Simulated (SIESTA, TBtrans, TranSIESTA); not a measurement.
# 3 Al atoms in a Si chain: electron transport, part 2 of 4

Aim: the current through 3 Al atoms in a Si chain as the bias grows, with the potential solved under bias. The current runs along the third cell vector; the first and last atoms are layers of the leads.

SIESTA 5.4.2, TranSIESTA 5.4.2 and TBtrans 5.4.2; PBE, numerical atomic orbitals (DZP), PseudoDojo norm-conserving files converted to PSML; Green functions with half-infinite leads (the session's first sound run).

So far. Step 2 (The electrode): SIESTA lists orbital radii in bohr. The longest on the lead's atoms, 6.84 bohr, is 3.62 Å, so two such orbitals overlap up to 7.24 Å; the nearest atoms of layers two apart are 11.00 Å apart. The projectors of the pseudopotentials let the Hamiltonian reach a little farther than the overlap. Step 3 (The junction at zero bias): The open region is not held to a fixed charge; it ends 0.0038 electron over neutrality, which is small.

### 4. T(E) at 0 V

This step: PBE, numerical atomic orbitals (DZP), PseudoDojo norm-conserving files converted to PSML; open system by non-equilibrium Green functions (TBtrans 5.4.2).

With the Hamiltonian fixed, the transmission follows on an energy grid along the real axis; no further self-consistency is needed.

TBT.fdf

```
TS.Voltage 0 eV
%block TBT.k
  1 0 0 0.0
  0 1 0 0.0
  0 0 1 0.0
%endblock TBT.k
%block TBT.Contour.line
  from -2.0125 eV to 2.0125 eV
  delta 0.025 eV
  method mid-rule
%endblock TBT.Contour.line
TBT.T.Bulk true
TBT.DOS.Gf true
TBT.T.Eig 3
TBT.Elecs.Eta 0.0001 eV
TBT.DOS.A true
TBT.Current.Orb true
%include DEV.fdf
```

Run with:

```sh
$ OMP_NUM_THREADS=1 mpirun -n 2 tbtrans TBT.fdf > main.tbt0.out
```

What it wrote:

```text
[set-up: chosen lines alone; mixer, timer, moment and ruler lines and repeats of a warning are left out throughout]
                           *  WELCOME TO TBtrans  *
reinit: Reading from file TBT.fdf
reinit: System Label: DEV
tbt: Number of transport k-points = 1
tbt: Electronic temperature (reference)             =  300.0000 K
tbt: No applied bias
tbt:           >> Electrodes <<
tbt: >> Left
tbt:   Chemical shift                               =    0.000000 eV
tbt:   Electronic temperature                       =  300.000000 K
tbt:   Electrode self-energy imaginary Eta          =  0.1000E-03 eV
tbt: >> Right
tbt:   Chemical shift                               =    0.000000 eV
tbt:   Electronic temperature                       =  300.000000 K
tbt:   Electrode self-energy imaginary Eta          =  0.1000E-03 eV
ts:              >> TBtrans contour <<
 Left principal cell is perfect!
 Right principal cell is perfect!
Region (7): [A]-device
  [ 5 -- 11 ]
  [ 1 -- 4 ]
  [ 5 -- 8 ]
  [ 12 -- 15 ]
  [ 8 -- 11 ]
Region (3): [TRI] device region
tbt: [memory] sum of electrode and sparse: 837.496 kB
tbt: Estimated file size of DEV.TBT.nc: 3.984 MB
[...]
Currents (ensure entire Fermi function window):
Left -> Right, V [V] / I [A]:  0.00000     V /  0.00000     A
Left -> Right, V [V] / P [W]:  0.00000     V /  0.00000     W
```

Wall time 2.4 s (2 MPI ranks of Intel Xeon Platinum 8559C (Emerald Rapids), shared host); peak memory 0.18 GiB.

Numbers from this step:

```yaml
transmission_at_the_fermi_level: 2.290
open_channels_of_the_lead: 2.999
conductance: 2.273 G₀
thermopower: -7.744 μV/K
```

One spin; set to 0 where a lead has no channel. The transmission by energy, zero at the Fermi level:

```
energy (eV)  transmission
    -2.0000             0
    -1.7500             0
    -1.5000             0
    -1.2500       0.00576
    -1.0000        0.0231
    -0.7500         0.151
    -0.5000         0.474
    -0.2500          1.31
     0.0000          2.29
     0.2500          2.51
     0.5000          2.48
     0.7500          2.49
     1.0000          2.54
     1.2500          2.62
     1.5000          2.73
     1.7500          2.84
     2.0000          2.93
```

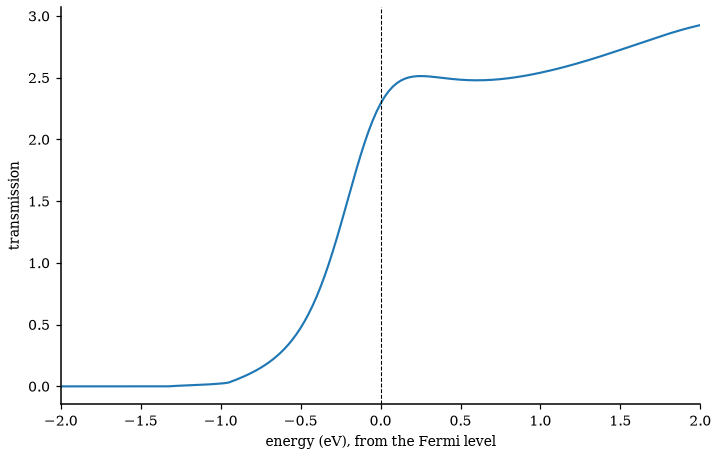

Transmission against energy.

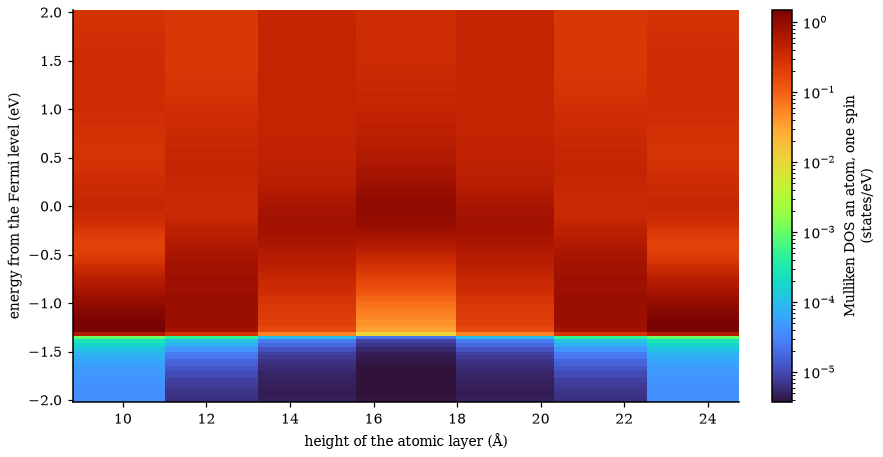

Mulliken DOS an atom, one spin over height of the atomic layer and energy from the Fermi level.

One spin. Table of open channels of the lead by energy, zero at the Fermi level:

```
energy (eV)  open channels of the lead
     -1.500                     6.9e-9
     -1.000                       2.00
     -0.500                       3.00
      0.000                       3.00
      0.500                       3.00
      1.000                       3.00
      1.500                       3.00
      2.000                       3.00
```

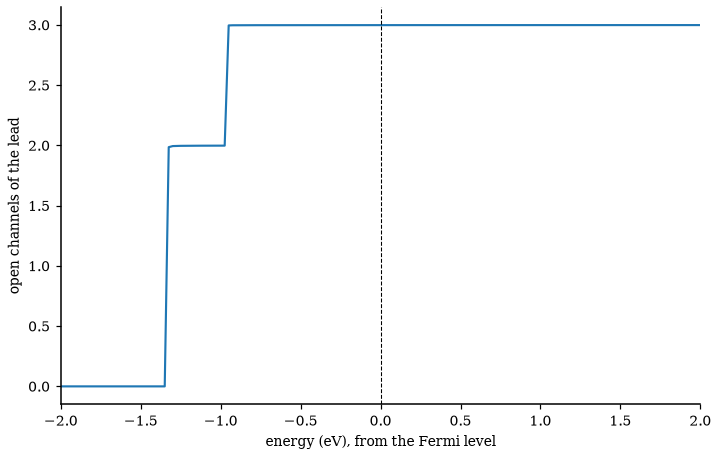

Open channels of the lead, plotted against energy.

One spin; device region. The density of states, device by energy, zero at the Fermi level; read off at these points:

```
energy (eV)  density of states, device (states/eV)
     -1.500                                 2.8e-4
     -1.250                                   5.15
     -1.000                                   4.29
     -0.750                                   3.61
     -0.500                                   3.38
     -0.250                                   3.80
     -0.100                                   4.01
      0.000                                   3.94
      0.250                                   3.32
      0.500                                   2.85
      0.750                                   2.62
      1.000                                   2.49
      1.250                                   2.40
      1.500                                   2.31
      1.750                                   2.23
      2.000                                   2.16
```

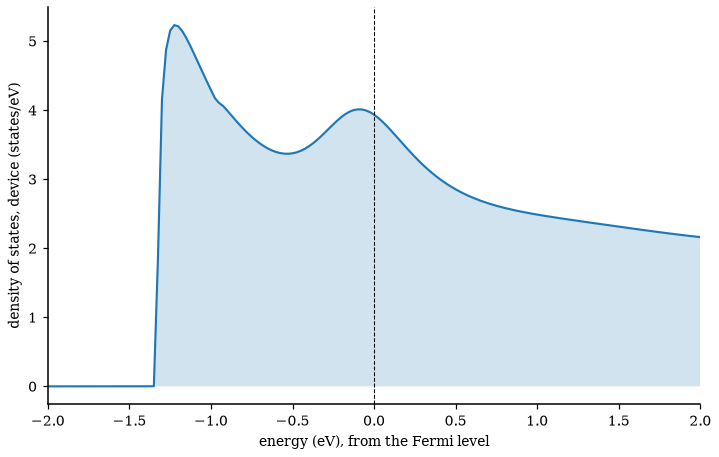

Density of states, device against energy.

The eigenchannel transmission by energy, zero at the Fermi level:

```
energy (eV)  channel 1  channel 2  channel 3
    -1.5000    1.7e-10    7.8e-13    5.3e-13
    -1.2500    0.00288    0.00288    4.1e-10
    -1.0000     0.0115     0.0115     7.6e-9
    -0.7500     0.0692     0.0407     0.0407
    -0.5000      0.164      0.155      0.155
    -0.2500      0.515      0.515      0.276
     0.0000      0.942      0.942      0.407
     0.2500      0.982      0.982      0.551
     0.5000      0.894      0.894      0.695
     0.7500      0.833      0.833      0.823
     1.0000      0.918      0.812      0.812
     1.2500      0.974      0.825      0.825
     1.5000      0.997      0.865      0.865
     1.7500      0.999      0.918      0.918
     2.0000      0.990      0.968      0.968
```

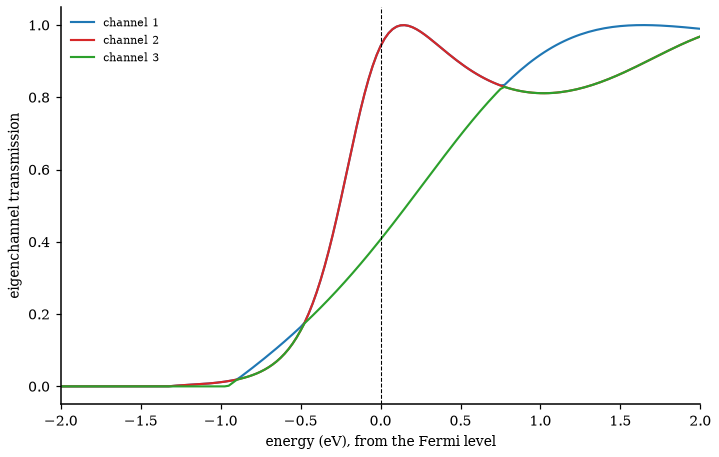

Eigenchannel transmission, plotted against energy.

The conductance is 2.27 G0. The largest eigenchannels at the Fermi level pass 0.94, 0.94 and 0.41. By hand: With G0 = 2e²/h = 77.48 µS, G = 2.27 × 77.48 µS = 176 µS, a resistance of 5.68 kΩ. Mott's formula S = −(π²k²T/3e) d ln T/dE has the factor 7.33 µV/K × eV at 300 K; T(−0.05 eV) = 2.151 and T(+0.05 eV) = 2.390 give a slope of 1.05 per eV and S ≈ -7.70 µV/K, against -7.74 from the full integral. The shot noise follows from the channels: F = ΣT(1 − T)/ΣT = 0.351 / 2.29 = 0.15.

### 5. The open system under bias, bias 0.2 V

This step: PBE, numerical atomic orbitals (DZP), PseudoDojo norm-conserving files converted to PSML; open system by non-equilibrium Green functions (TranSIESTA 5.4.2).

The lower lead's level is set to +0.1 eV and the upper one's to -0.1 eV. The run starts from the density of the voltage before, since a large jump in bias often fails to converge.

DEV.fdf

```
SystemLabel DEV
NumberOfAtoms 15
NumberOfSpecies 2
%block ChemicalSpeciesLabel
  1 14 Si
  2 13 Al
%endblock ChemicalSpeciesLabel
LatticeConstant 1.0 Ang
%block LatticeVectors
  9.000000 0.000000 0.000000
  0.000000 9.000000 0.000000
  0.000000 0.000000 33.547800
%endblock LatticeVectors
AtomicCoordinatesFormat Ang
%block AtomicCoordinatesAndAtomicSpecies
  4.500000 4.500000 1.100000 1
  4.500000 4.500000 3.300000 1
  4.500000 4.500000 5.500000 1
  4.500000 4.500000 7.700000 1
  4.500000 4.500000 9.900000 1
  4.500000 4.500000 12.100000 1
  4.500000 4.500000 14.373900 2
  4.500000 4.500000 16.773900 2
  4.500000 4.500000 19.173900 2
  4.500000 4.500000 21.447800 1
  4.500000 4.500000 23.647800 1
  4.500000 4.500000 25.847800 1
  4.500000 4.500000 28.047800 1
  4.500000 4.500000 30.247800 1
  4.500000 4.500000 32.447800 1
%endblock AtomicCoordinatesAndAtomicSpecies
XC.Functional GGA
XC.Authors PBE
PAO.BasisSize DZP
PAO.EnergyShift 0.01 Ry
PAO.SplitNorm 0.15
Mesh.Cutoff 250 Ry
ElectronicTemperature 300 K
Spin non-polarized
MaxSCFIterations 120
SCF.MustConverge true
SCF.DM.Tolerance 0.002
SCF.H.Tolerance 0.03 eV
TS.SCF.DM.Tolerance 0.0001
TS.SCF.H.Tolerance 3.675e-04 Ry
SCF.Mixer.Method Pulay
SCF.Mixer.Weight 0.1
SCF.Mixer.History 4
WriteMullikenPop 1
%block kgrid.MonkhorstPack
  1 0 0 0.0
  0 1 0 0.0
  0 0 5 0.0
%endblock kgrid.MonkhorstPack
%block TS.Elecs
  Left
  Right
%endblock TS.Elecs
%block TS.Elec.Left
  HS ELEC.TSHS
  chemical-potential Left
  semi-inf-direction -A3
  electrode-position 1
  bulk true
  Eta 0.0001 eV
  Out-of-core true
  tbt.Out-of-core false
%endblock TS.Elec.Left
%block TS.Elec.Right
  HS ELEC.TSHS
  chemical-potential Right
  semi-inf-direction +A3
  electrode-position end -1
  bulk true
  Eta 0.0001 eV
  Out-of-core true
  tbt.Out-of-core false
%endblock TS.Elec.Right
%block TS.ChemPots
  Left
  Right
%endblock TS.ChemPots
%block TS.ChemPot.Left
  mu V/2
  contour.eq
    begin
      C-Left
      T-Left
    end
%endblock TS.ChemPot.Left
%block TS.Contour.C-Left
  part circle
  from -30.0 eV + V/2 to -10 kT + V/2
  points 25
  method g-legendre
%endblock TS.Contour.C-Left
%block TS.Contour.T-Left
  part tail
  from prev to inf
  points 10
  method g-fermi
%endblock TS.Contour.T-Left
%block TS.ChemPot.Right
  mu -V/2
  contour.eq
    begin
      C-Right
      T-Right
    end
%endblock TS.ChemPot.Right
%block TS.Contour.C-Right
  part circle
  from -30.0 eV - V/2 to -10 kT - V/2
  points 25
  method g-legendre
%endblock TS.Contour.C-Right
%block TS.Contour.T-Right
  part tail
  from prev to inf
  points 10
  method g-fermi
%endblock TS.Contour.T-Right
TS.Elecs.Neglect.Principal true
TS.Contours.Eq.Pole 2.5 eV
%block TS.Contours.nEq
  neq
%endblock TS.Contours.nEq
%block TS.Contour.nEq.neq
  part line
  from -|V|/2 - 5 kT to |V|/2 + 5 kT
  delta 0.02 eV
  method mid-rule
%endblock TS.Contour.nEq.neq
SaveElectrostaticPotential true
DM.UseSaveDM true
SolutionMethod transiesta
TS.Voltage 0.2 eV
TS.SCF.dQ.Converge false
TS.Contours.nEq.Eta 0.005 eV
```

Run with:

```sh
$ OMP_NUM_THREADS=1 mpirun -n 2 siesta DEV.fdf > main.scf0.2.out
```

What it wrote:

```text
[set-up: chosen lines alone; mixer, timer, moment and ruler lines and repeats of a warning are left out throughout]
                           *  WELCOME TO SIESTA  *
reinit: Reading from file DEV.fdf
reinit: System Label: DEV
# WARNING: This information might be incomplete!
siesta: System type = chain
initatomlists: Number of atoms, orbitals, and projectors:     15   195   270
redata: Spin configuration                          = none
redata: Mesh Cutoff                                 =   250.0000 Ry
redata: Max. number of SCF Iter                     =      120
Total number of electrons:    57.000000
siesta: k-grid: Number of k-points = 3
ts: Voltage                                         =    0.2000 Volts
ts: Electronic temperature                          =  300.000000 K
ts: Solution method                                 =    BTD
ts:           >> Electrodes <<
ts: >> Left
ts:   Semi-infinite direction for electrode         = negative wrt. E3
ts:   Chemical shift                                =    0.100000 eV
ts:   Electronic temperature                        =  300.000000 K
ts:   Bulk H, S in electrode region                 =    T
ts: >> Right
ts:   Semi-infinite direction for electrode         = positive wrt. E3
ts:   Chemical shift                                =   -0.100000 eV
ts:   Electronic temperature                        =  300.000000 K
ts:   Bulk H, S in electrode region                 =    T
ts:            >> Residual contour <<
ts:    Number of poles                              =   16
ts:    Number of poles                              =   16
ts:          >> Equilibrium contour <<
ts:         >> non-Equilibrium contour <<
 Left principal cell is perfect!
 Right principal cell is perfect!
Attempting to read DM, EDM from TSDE file... Succeeded...
                     *  WELCOME TO TRANSIESTA  *
InitMesh: MESH = 90 x 90 x 320 = 2592000
InitMesh: Mesh cutoff (required, used) =   250.000   251.463 Ry
[...]
transiesta: Charge distribution, target =     57.00000
Total charge                  [Q]  :     57.00380
Device                        [D]  :     23.64610
Left                          [E1] :    14.65164
Left                 / device [C1] :     1.35013
Right                         [E2] :    14.65163
Right                / device [C2] :     1.35013
Other                         [O]  :      1.35418
Excess charge                [dQ]  :  3.80177E-03
ts-q:         D        E1        C1        E2        C2         dQ
ts-q:    23.636    14.652     1.364    14.652     1.325 -0.173E-01
[...]
iscf     Eharris(eV)        E_KS(eV)     FreeEng(eV)     dDmax    Ef(eV) dHmax(eV)
ts-scf:    1    -1969.236989    -1969.496650    -1969.496650  0.041282 -4.755412  0.702875
ts-q:    23.698    14.652     1.327    14.652     1.378  0.600E-01
ts-scf:    2    -1970.233083    -1969.949325    -1969.949325  0.057245 -4.755412  1.289845
ts-q:    23.635    14.652     1.344    14.652     1.352 -0.115E-01
ts-scf:    3    -1969.160516    -1969.610074    -1969.610074  0.027609 -4.755412  0.142722
ts-q:    23.680    14.652     1.345    14.652     1.354  0.366E-01
ts-scf:    4    -1970.122252    -1969.864591    -1969.864591  0.002479 -4.755412  0.235806
ts-q:    23.648    14.652     1.343    14.652     1.354  0.220E-02
ts-scf:    5    -1969.475974    -1969.674847    -1969.674847  0.003413 -4.755412  0.019433
ts-q:    23.648    14.652     1.342    14.652     1.356  0.310E-02
ts-scf:    6    -1969.705390    -1969.690039    -1969.690039  0.001759 -4.755412  0.012036
ts-q:    23.649    14.652     1.341    14.652     1.356  0.373E-02
ts-scf:    7    -1969.685602    -1969.687732    -1969.687732  0.000659 -4.755412  0.009287
ts-q:    23.649    14.652     1.341    14.652     1.356  0.365E-02
ts-scf:    8    -1969.683351    -1969.685589    -1969.685589  0.000214 -4.755412  0.009239
ts-q:    23.648    14.652     1.341    14.652     1.356  0.290E-02
ts-scf:    9    -1969.677904    -1969.681816    -1969.681816  0.000185 -4.755412  0.003825
ts-q:    23.649    14.652     1.341    14.652     1.356  0.335E-02
ts-scf:   10    -1969.688395    -1969.685055    -1969.685055  0.000156 -4.755412  0.004330
ts-q:    23.649    14.652     1.341    14.652     1.356  0.337E-02
ts-scf:   11    -1969.682646    -1969.683847    -1969.683847  0.000180 -4.755412  0.003396
ts-q:    23.649    14.652     1.341    14.652     1.356  0.309E-02
ts-scf:   12    -1969.680886    -1969.682401    -1969.682401  0.000059 -4.755412  0.002750
SCF Convergence by DM+H criterion
max |DM_out - DM_in|         :     0.0000593614
max |H_out - H_in|      (eV) :     0.0027501868
     Q(TS) - Q(dev)          :     0.0030886484
SCF cycle converged after 12 iterations
[...]
siesta: E_KS(eV) =            -1535.8365
[...]
Max    0.715110    constrained
[...]
Max    0.715110    constrained
[...]
transiesta: Charge distribution, target =     57.00000
Total charge                  [Q]  :     57.00309
Device                        [D]  :     23.64862
Left                          [E1] :    14.65164
Left                 / device [C1] :     1.34117
Right                         [E2] :    14.65163
Right                / device [C2] :     1.35586
Other                         [O]  :      1.35418
Excess charge                [dQ]  :  3.08865E-03
[...]
siesta: Final energy (eV):
siesta:  Band Struct. =    -491.673397
siesta:       Kinetic =     528.626124
siesta:       Hartree =    1109.978391
siesta:         Edftu =       0.000000
siesta:       Eso     =       0.000000
siesta:    Ext. field =       0.000000
siesta:         Exch. =    -495.143224
siesta:         Corr. =     -63.050889
siesta:     Bulk bias =       0.000000
siesta:   Exch.-corr. =    -558.194112
siesta:  Ion-electron =   -2671.782811
siesta:       Ion-ion =      55.535895
siesta:       Ekinion =       0.000000
siesta: D3 dispersion =       0.000000
siesta:         Total =   -1535.836514
ts:         E-dN  =       0.054086
ts:     Band Stru =    -227.149309
ts:       Kinetic =     224.501760
ts:      Ion-elec =   -2801.504335
ts:         Total =   -1969.682401
siesta:         Fermi =      -4.755412
siesta: Atomic forces (eV/Ang):
siesta:      1    0.000000   -0.000000    0.053346
siesta:      2   -0.000000   -0.000000   -0.066273
siesta:      3   -0.000000   -0.000000    0.269424
siesta:      4   -0.000000    0.000000    0.217600
siesta:      5   -0.000000    0.000000    0.482218
siesta:      6    0.000000    0.000000   -0.631628
siesta:      7    0.000000   -0.000000   -0.314711
siesta:      8    0.000000    0.000000   -0.023458
siesta:      9   -0.000000   -0.000000    0.377256
siesta:     10    0.000000    0.000000    0.715110
siesta:     11   -0.000000   -0.000000   -0.675108
siesta:     12    0.000000   -0.000000    0.064422
siesta:     13    0.000000   -0.000000   -0.286469
siesta:     14    0.000000   -0.000000    0.082882
siesta:     15   -0.000000   -0.000000   -0.300029
siesta: ----------------------------------------
siesta:    Tot    0.000000   -0.000000   -0.035418
[...]
WARNING: BASIS_ENTHALPY and BASIS_HARRIS_ENTHALPY files are deprecated. They will be removed in future releases.
[...]
Mulliken Atomic Populations:
Atom #   charge [q] valence [e]  Species
     1    -0.000955    4.000955  Si
     2    -0.003030    4.003030  Si
     3     0.001204    3.998796  Si
     4     0.003468    3.996532  Si
     5     0.012549    3.987451  Si
     6     0.228968    3.771032  Si
     7    -0.229159    3.229159  Al
     8    -0.031022    3.031022  Al
     9    -0.225519    3.225519  Al
    10     0.224412    3.775588  Si
    11     0.022642    3.977358  Si
    12    -0.004004    4.004004  Si
    13     0.001339    3.998661  Si
    14    -0.003026    4.003026  Si
    15    -0.000955    4.000955  Si
--------------------
 Total    -0.003089
[...]
dhscf: Vacuum level (max, mean) =    0.062664   -0.187076 eV
[...]
Job completed
Job completed
```

It took 35 s on 2 MPI ranks; peak memory 0.76 GiB.

Numbers from this step:

```
excess charge of the open region : 0.00309 e
```

The potential energy less that at 0 V, bias 0.2 V oscillates, so the rows of the table below give means over windows of 7.13 Å about each position, cut where the curve ends. Its maxima inside the range that stand out by 2 % of the span (Å: eV): 7.8: 0.101, 11.5: 0.0220, 13.9: 0.0260, 16.0: 0.0187, 21.2: -0.00590, 28.3: -0.0837. Its minima: 5.3: 0.0819, 10.8: 0.0177, 12.7: 0.00348, 15.1: 0.0110, 19.6: -0.0414, 25.8: -0.102.

Electrostatic, mean over the points within 1.5 Å of the atoms' projections. The potential energy less that at 0 V, bias 0.2 V by z; means over each step:

```
z (Å)  potential energy less that at 0 V, bias 0.2 V (eV)
 3.56                                              0.0886
10.70                                              0.0409
17.83                                             -0.0103
24.96                                             -0.0623
32.09                                             -0.0909
```

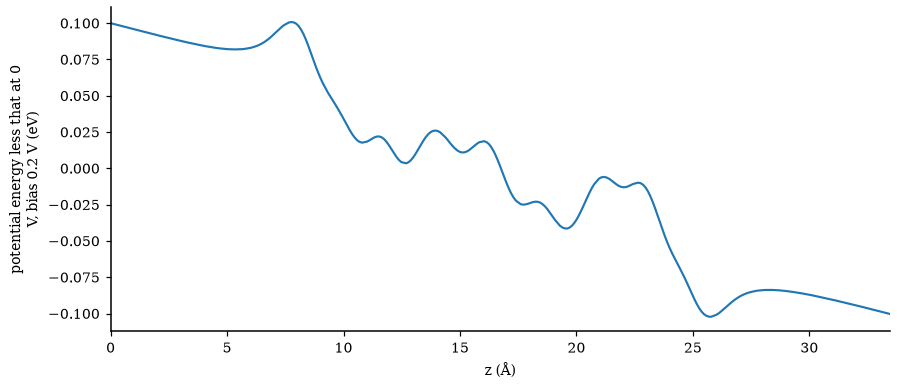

Potential energy less that at 0 V, bias 0.2 V against z.

The open region is not held to a fixed charge; it ends 0.0031 electron over neutrality, which is small. Over a third of the bias falls in the electrode layers or within 2 Å of them; a longer scattering region was not tried.

[end of part 2 of 4]

[Logs are printed without paths, hosts, clocks, repeated set-up lines and the standing remarks that a program may print on its own settings, such as how far it seeks lower states.]

[Hosts, paths, dates, database ids (printed as entryN), source tags and the programs' standing remarks are cut or masked in the printed files.]

[The hand estimate by Mott's formula is printed only where it lies within 25 % of the full integral.]
